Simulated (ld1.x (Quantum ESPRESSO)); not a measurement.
**La: generating and testing a PAW potential**

Aim: build the potential from the settings below, then test how well it stands in for the atom: other configurations, scattering, ghost states and the plane-wave cutoff that it needs.

Method: ld1.x (Quantum ESPRESSO) 7.5, PBE, scalar-relativistic.

## 1. The atom and the settings

The settings as typed:

- element: lanthanum (La, Z = 57)
- type: PAW
- frozen core: [Kr] 4d10
- valence charge: 11
- reference configuration: 4f0 5s2 5p6 5d1 6s2 6p0
- partial waves: 5s (bound): rcut 2.30, rcutus 2.70 bohr; 6s (bound): rcut 2.30, rcutus 2.70 bohr; 5p (bound): rcut 2.35, rcutus 2.60 bohr; 6p (bound, empty): rcut 2.35, rcutus 2.60 bohr; 5d (bound): rcut 2.50, rcutus 2.95 bohr; 5d channel at 0.6 Ry: rcut 2.50, rcutus 2.95 bohr; 4f (bound, empty): rcut 1.10, rcutus 1.20 bohr; 4f channel at 1.6 Ry: rcut 1.10, rcutus 1.20 bohr
- local potential: all-electron potential smoothed inside 0.90 bohr (lloc = -1)
- core correction: Bessel-smoothed model core inside 0.85 bohr
- augmentation charge: PSQ, inside the norm-conserving radii

## 2. Generation

Contents of La.in:

```
 &input
   title='La', zed=57., rel=1, dft='PBE', iswitch=3,
   config='[Xe] 4f0 5d1 6s2 6p0',
   nld=4, rlderiv=3.20, eminld=-5.0, emaxld=5.0, deld=0.02
 /
 &inputp
   pseudotype=3, lpaw=.true., tm=.true., lloc=-1, rcloc=0.90,
   nlcc=.true., new_core_ps=.true., rcore=0.85,
   which_augfun='PSQ', rmatch_augfun_nc=.true.,
   file_pseudopw='La.UPF', file_wfcaegen='ae.wfc', file_wfcncgen='nc.wfc', file_beta='beta', file_chi='chi', file_wfcusgen='us.wfc'
 /
8
5S  1  0   2.00   0.00  2.30  2.70  0.0
6S  2  0   2.00   0.00  2.30  2.70  0.0
5P  2  1   6.00   0.00  2.35  2.60  0.0
6P  3  1   0.00   0.00  2.35  2.60  0.0
5D  3  2   1.00   0.00  2.50  2.95  0.0
5D  3  2   0.00   0.60  2.50  2.95  0.0
4F  4  3   0.00   0.00  1.10  1.20  0.0
4F  4  3   0.00   1.60  1.10  1.20  0.0
 &test
   configts(1)='4f0 5s2 5p6 5d1 6s2 6p0'
 /
```

On the command line:

```bash
ld1.x < La.in > La.out
```

Output in La.out (without the banner and most projector matrices):

```text
     Program LD1 v.7.5
     --------------------------- All-electron run ----------------------------

     La
     scalar relativistic calculation

     atomic number is 57.00
     dft =PBE   lsd =0 sic =0 latt =0  beta=0.20 tr2=1.0E-14
     Exchange-correlation= PBE
                           (   1   4   3   4   0   0   0)
     mesh =1253 r(mesh) = 100.17801 a.u. xmin = -7.00 dx = 0.01250
     1 Ry =  13.60569312 eV, c = 137.03599908

     n l     nl                  e(Ry)          e(Ha)          e(eV)
     1 0     1S 1( 2.00)     -2848.2624     -1424.1312    -38752.5841
     2 0     2S 1( 2.00)      -453.4136      -226.7068     -6169.0067
     2 1     2P 1( 6.00)      -406.3601      -203.1801     -5528.8112
     3 0     3S 1( 2.00)       -96.9800       -48.4900     -1319.4804
     3 1     3P 1( 6.00)       -81.9569       -40.9784     -1115.0800
     4 0     4S 1( 2.00)       -19.5843        -9.7922      -266.4581
     4 1     4P 1( 6.00)       -14.6996        -7.3498      -199.9978
     3 2     3D 1(10.00)       -60.3798       -30.1899      -821.5086
     5 0     5S 1( 2.00)        -2.8608        -1.4304       -38.9238
     5 1     5P 1( 6.00)        -1.6464        -0.8232       -22.4001
     4 2     4D 1(10.00)        -7.6327        -3.8164      -103.8486
     4 3     4F 1( 0.00)        -0.3194        -0.1597        -4.3451
     5 2     5D 1( 1.00)        -0.2271        -0.1136        -3.0902
     6 0     6S 1( 2.00)        -0.2704        -0.1352        -3.6794
     6 1     6P 1( 0.00)        -0.0994        -0.0497        -1.3518

     final scf error:  7.1E-15 reached in  24 iterations

     Etot =  -16986.577802 Ry,   -8493.288901 Ha, -231114.164786 eV

     Ekin =   17968.644727 Ry,    8984.322364 Ha,  244475.865997 eV
     Encl =  -41108.807198 Ry,  -20554.403599 Ha, -559313.815392 eV
     Eh   =    6559.768131 Ry,    3279.884065 Ha,   89250.192146 eV
     Exc  =    -406.183462 Ry,    -203.091731 Ha,   -5526.407536 eV

     normalization and overlap integrals

     s(1S/1S) =  1.000000  <r> =   0.0251  <r2> =    0.0009  r(max) =   0.0161
     s(2S/2S) =  1.000000  <r> =   0.1074  <r2> =    0.0136  r(max) =   0.0914
     s(2P/2P) =  1.000000  <r> =   0.0942  <r2> =    0.0108  r(max) =   0.0729
     s(3S/3S) =  1.000000  <r> =   0.2852  <r2> =    0.0929  r(max) =   0.2610
     s(3P/3P) =  1.000000  <r> =   0.2832  <r2> =    0.0930  r(max) =   0.2546
     s(4S/4S) =  1.000000  <r> =   0.6542  <r2> =    0.4827  r(max) =   0.6108
     s(4P/4P) =  1.000000  <r> =   0.6931  <r2> =    0.5459  r(max) =   0.6341
     s(3D/3D) =  1.000000  <r> =   0.2600  <r2> =    0.0797  r(max) =   0.2111
     s(5S/5S) =  1.000000  <r> =   1.5570  <r2> =    2.7222  r(max) =   1.4112
     s(5P/5P) =  1.000000  <r> =   1.8039  <r2> =    3.6867  r(max) =   1.5792
     s(4D/4D) =  1.000000  <r> =   0.7675  <r2> =    0.6831  r(max) =   0.6750
     s(4F/4F) =  1.000000  <r> =   1.1808  <r2> =    1.8762  r(max) =   0.7460
     s(5D/5D) =  1.000000  <r> =   3.0007  <r2> =   10.8668  r(max) =   2.2132
     s(6S/6S) =  1.000000  <r> =   4.4227  <r2> =   22.1303  r(max) =   3.8361
     s(6P/6P) =  1.000000  <r> =   5.9851  <r2> =   41.0268  r(max) =   4.9256

     ------------------------ End of All-electron run ------------------------

     --------------------- Generating PAW atomic setup --------------------

      Generating local potential from pseudized AE potential:
      Matching radius rcloc =   0.9000

      Local pseudo, rcloc= 0.911 Estimated cut-off energy=    29.58 Ry

      Computing core charge for nlcc:

       r > 0.86 : true rho core
      Core charge pseudized with two Bessel functions
      Integrated core pseudo-charge :  26.81
      Wfc-us  5S rcutus= 2.670  Estimated cut-off energy=     7.92 Ry
      Wfc-us  6S rcutus= 2.670  Estimated cut-off energy=    16.06 Ry
      Wfc-us  5P rcutus= 2.604  Estimated cut-off energy=    12.44 Ry
      Wfc-us  6P rcutus= 2.604  Estimated cut-off energy=    22.25 Ry
      Wfc-us  5D rcutus= 2.950  Estimated cut-off energy=    13.11 Ry
      Wfc-us  5D rcutus= 2.950  Estimated cut-off energy=    17.99 Ry
      Wfc-us  4F rcutus= 1.200  Estimated cut-off energy=   108.27 Ry
      Wfc-us  4F rcutus= 1.200  Estimated cut-off energy=   122.58 Ry

     Required augmentation: PSQ   radius:    2.950000

     Q pseudized with Bessel functions
     Expected ecutrho=     525.5453 due to l1=  3   l2=  3

     Estimated PAW energy = -457.874084 Ryd

     The PAW screened D coefficients
    15.44502    10.69822     0.00000     0.00000     0.00000     0.00000
     0.00000     0.00000
    10.69822     7.14470     0.00000     0.00000     0.00000     0.00000
     0.00000     0.00000
     0.00000     0.00000     3.18571     1.62707     0.00000     0.00000
     0.00000     0.00000
     0.00000     0.00000     1.62707     0.74031     0.00000     0.00000
     0.00000     0.00000
     0.00000     0.00000     0.00000     0.00000     0.31039     0.31564
     0.00000     0.00000
     0.00000     0.00000     0.00000     0.00000     0.31564     0.31713
     0.00000     0.00000
     0.00000     0.00000     0.00000     0.00000     0.00000     0.00000
    -1.23521    -0.71914
     0.00000     0.00000     0.00000     0.00000     0.00000     0.00000
    -0.71914    -0.37099

     The PAW descreened D coefficients (US)
     4.71879     1.55713     0.00000     0.00000     0.00000     0.00000
     0.00000     0.00000
     1.55713     1.02871     0.00000     0.00000     0.00000     0.00000
     0.00000     0.00000
     0.00000     0.00000     1.67382     0.73736     0.00000     0.00000
     0.00000     0.00000
     0.00000     0.00000     0.73736    -0.56998     0.00000     0.00000
     0.00000     0.00000
     0.00000     0.00000     0.00000     0.00000     0.77356     0.66924
     0.00000     0.00000
     0.00000     0.00000     0.00000     0.00000     0.66924     0.55843
     0.00000     0.00000
     0.00000     0.00000     0.00000     0.00000     0.00000     0.00000
    10.57318     7.99102
     0.00000     0.00000     0.00000     0.00000     0.00000     0.00000
     7.99102     6.70055

     ------------------- End of pseudopotential generation -------------------

     [... the all-electron block is printed once more ...]


     Computing logarithmic derivative in   3.20022
     Computing logarithmic derivative in   3.20022
     Computing the partial wave expansion
     R is outside the sphere for l=    0 j= 0.00
     R is outside the sphere for l=    0 j= 0.00
     R is outside the sphere for l=    1 j= 0.00
     R is outside the sphere for l=    1 j= 0.00
     R is outside the sphere for l=    2 j= 0.00
     R is outside the sphere for l=    2 j= 0.00
     R is outside the sphere for l=    3 j= 0.00
     R is outside the sphere for l=    3 j= 0.00

     ---------------------- Testing the pseudopotential ----------------------

     La
     scalar relativistic calculation

     atomic number is 57.00   valence charge is 11.00
     dft = SLA  PW   PBX  PBC   lsd =0 sic =0 latt =0  beta=0.20 tr2=1.0E-14
     mesh =1253 r(mesh) = 100.17801 xmin = -7.00 dx = 0.01250

     n l     nl             e AE (Ry)        e PS (Ry)    De AE-PS (Ry)
     4 3     4F   1( 0.00)       -0.31936       -0.31930       -0.00006
     1 0     5S   1( 2.00)       -2.86085       -2.86083       -0.00002
     2 1     5P   1( 6.00)       -1.64638       -1.64636       -0.00001
     3 2     5D   1( 1.00)       -0.22713       -0.22712       -0.00001
     2 0     6S   1( 2.00)       -0.27043       -0.27043       -0.00000
     3 1     6P   1( 0.00)       -0.09935       -0.09935       -0.00000

     eps = 1.0E-15  iter =  6

     Etot =  -16986.577802 Ry,   -8493.288901 Ha, -231114.164786 eV
     Etotps =  -457.874082 Ry,    -228.937041 Ha,   -6229.694244 eV

     Ekin =     107.410922 Ry,      53.705461 Ha,    1461.400036 eV
     Encl =    -208.348945 Ry,    -104.174473 Ha,   -2834.731810 eV
     Ehrt =      49.247557 Ry,      24.623778 Ha,     670.047147 eV
     Ecxc =    -406.183615 Ry,    -203.091807 Ha,   -5526.409617 eV
     (Ecc =     -85.062935 Ry,     -42.531468 Ha,   -1157.340190 eV)

     ---------------------- End of pseudopotential test ----------------------
```

Wall time 1.3 s (1 thread of Neoverse-V2, shared host). (Generation and the later configuration tests together.)

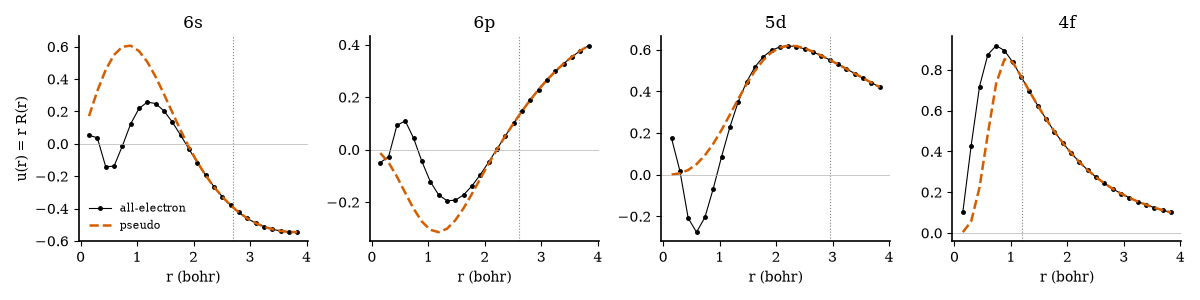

Bound waves of the atom and their pseudo partners (6s, 6p, 5d, 4f), with the matching radii dotted. The curves join 26 sampled radii, too few to resolve the innermost nodes.

## 3. Transferability test

Contents of La.test.in:

```
 &input
   title='La', zed=57., rel=1, dft='PBE', iswitch=2,
   config='[Xe] 4f0 5d1 6s2 6p0'
 /
 &test
   file_pseudo='La.UPF', nconf=8,
   configts(1)='4f0 5s2 5p6 5d1 6s2 6p0',
   configts(2)='4f0 5s2 5p6 5d1 6s1 6p0',
   configts(3)='4f0 5s2 5p6 5d1 6s0 6p0',
   configts(4)='4f0 5s2 5p6 5d0 6s0 6p0',
   configts(5)='4f0 5s2 5p6 5d0 6s2 6p1',
   configts(6)='4f0 5s2 5p6 5d1 6s0 6p1',
   configts(7)='4f1 5s2 5p6 5d0 6s2 6p0',
   configts(8)='4f0 5s2 5p6 5d0 6s2 6p0'
 /
```

On the command line:

```bash
ld1.x < La.test.in > La.test.out
```

La.test.out, the pseudopotential blocks, shortened:

```text
     ---------------------- Testing the pseudopotential ----------------------

     La
     scalar relativistic calculation

     atomic number is 57.00   valence charge is 11.00
     dft =SLA  PW   PBX  PBC   lsd =0 sic =0 latt =0  beta=0.20 tr2=1.0E-14
     mesh =1253 r(mesh) = 100.17801 xmin = -7.00 dx = 0.01250

     n l     nl             e AE (Ry)        e PS (Ry)    De AE-PS (Ry)
     4 3     4F   1( 0.00)       -0.31936       -0.31930       -0.00006
     1 0     5S   1( 2.00)       -2.86085       -2.86083       -0.00002
     2 1     5P   1( 6.00)       -1.64638       -1.64636       -0.00001
     3 2     5D   1( 1.00)       -0.22713       -0.22712       -0.00001
     2 0     6S   1( 2.00)       -0.27043       -0.27043       -0.00000
     3 1     6P   1( 0.00)       -0.09935       -0.09935       -0.00000

     eps = 1.0E-15  iter =  6

     Etot =  -16986.577802 Ry,   -8493.288901 Ha, -231114.164785 eV
     Etotps =  -457.874082 Ry,    -228.937041 Ha,   -6229.694244 eV

     Ekin =     107.410922 Ry,      53.705461 Ha,    1461.400036 eV
     Encl =    -208.348945 Ry,    -104.174473 Ha,   -2834.731810 eV
     Ehrt =      49.247557 Ry,      24.623778 Ha,     670.047147 eV
     Ecxc =    -406.183615 Ry,    -203.091807 Ha,   -5526.409617 eV
     (Ecc =     -85.062935 Ry,     -42.531468 Ha,   -1157.340190 eV)

     ---------------------- End of pseudopotential test ----------------------

     ---------------------- Testing the pseudopotential ----------------------

     La
     [...]
     n l     nl             e AE (Ry)        e PS (Ry)    De AE-PS (Ry)
     4 3     4F   1( 0.00)       -0.74720       -0.74576       -0.00144
     1 0     5S   1( 2.00)       -3.28849       -3.28820       -0.00029
     2 1     5P   1( 6.00)       -2.07272       -2.07243       -0.00029
     3 2     5D   1( 1.00)       -0.62537       -0.62527       -0.00010
     2 0     6S   1( 1.00)       -0.61322       -0.61332        0.00010
     3 1     6P   1( 0.00)       -0.39689       -0.39684       -0.00005

     eps = 1.3E-15  iter = 18

     Etot =  -16986.139335 Ry,   -8493.069668 Ha, -231108.199143 eV
     Etotps =  -457.435490 Ry,    -228.717745 Ha,   -6223.726895 eV
     dEtot_ae =       0.438467 Ry
     dEtot_ps =       0.438592 Ry,   Delta E=      -0.000125 Ry

     [...]
     ---------------------- End of pseudopotential test ----------------------
```

6 tests gave no usable energy difference (4f0 5s2 5p6 5d1 6s0 6p0; 4f0 5s2 5p6 5d0 6s0 6p0; 4f0 5s2 5p6 5d0 6s2 6p1; 4f0 5s2 5p6 5d1 6s0 6p1; others); the test run stopped with "negative rho".

Excitation and ionisation energies from 4f0 5s2 5p6 5d1 6s2 6p0, with the error of the potential.

| valence configuration | charge | ΔE all-electron (eV) | error AE − PS (meV) |
| --- | --- | --- | --- |
| 4f0 5s2 5p6 5d1 6s1 6p0 | +1 | 5.966 | -1.7 |

## 4. Scattering by logarithmic derivatives

Taken from the files of the generation run. The phase is arctan(r·u′/u) with u = r·R, unwrapped, with energies in Ry. A pole is an energy at which the radial function vanishes at the test radius. The pseudo phase is shifted by a multiple of π to meet the all-electron one at the reference energy. Levels narrower than the energy grid can be missing from the poles. Left out: s, p, d, where the overlap operator is not positive , so their phases aren't trusted. The last column is the largest difference on the grid between −1 and +1 Ry.

| channel | radius (bohr) | reference (Ry) | poles AE | poles PS | window around the reference with phases within 0.05 rad (Ry) | largest difference near zero (rad) |
| --- | --- | --- | --- | --- | --- | --- |
| f | 3.20 | -0.32 | -0.27, 2.86 | -0.27, 2.86 | the whole range | 0.001 |

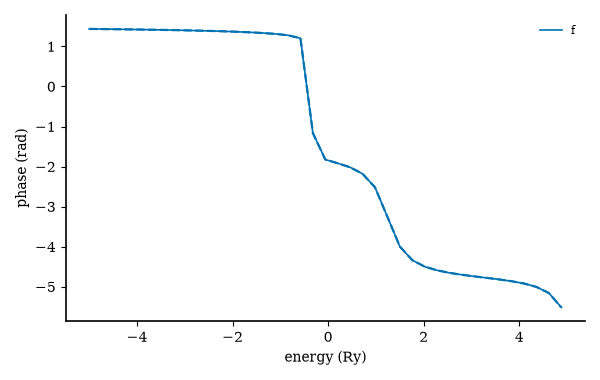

Phases by channel: all-electron solid, pseudo dashed.

## 5. Cutoff and ghost test in a Bessel basis

This step uses the generator's waves and projectors in a separate script. Basis: spherical Bessel functions vanishing at 20 bohr, q² up to the cutoff; potential fixed at the reference.

No cutoffs are read. The overlap operator is not positive in s, p, d (lowest eigenvalue -2.017), so the test is not defined there. The ghost test is not conclusive.

## 6. Results

| quantity | value |
| --- | --- |
| cutoffs | not determined |
| bound ghosts | not determined |
| largest test error (AE − PS) | -1.7 meV, for 4f0 5s2 5p6 5d1 6s1 6p0 (6 tests unsolved) |
| largest phase difference near zero energy, channels read | 0.001 rad |
| lowest eigenvalue of the overlap (Bessel basis) | -2.017 (d) |
| density cutoff estimated by the generator | 526 Ry |

In words: The overlap operator is not positive definite in s, p, d, so a plane-wave run would break down once the basis is large enough. The worst unpolarised test, 4f0 5s2 5p6 5d1 6s1 6p0, is off by 1.7 meV on 6.0 eV; by total energies transferability rates as very good where solved. The test run broke off, so later configurations gave nothing; the verdict rests on few tests. No cutoffs are read. Ghosts could not be judged. Near zero energy the phases of the channels with partial waves that could be evaluated agree within 0.001 rad.
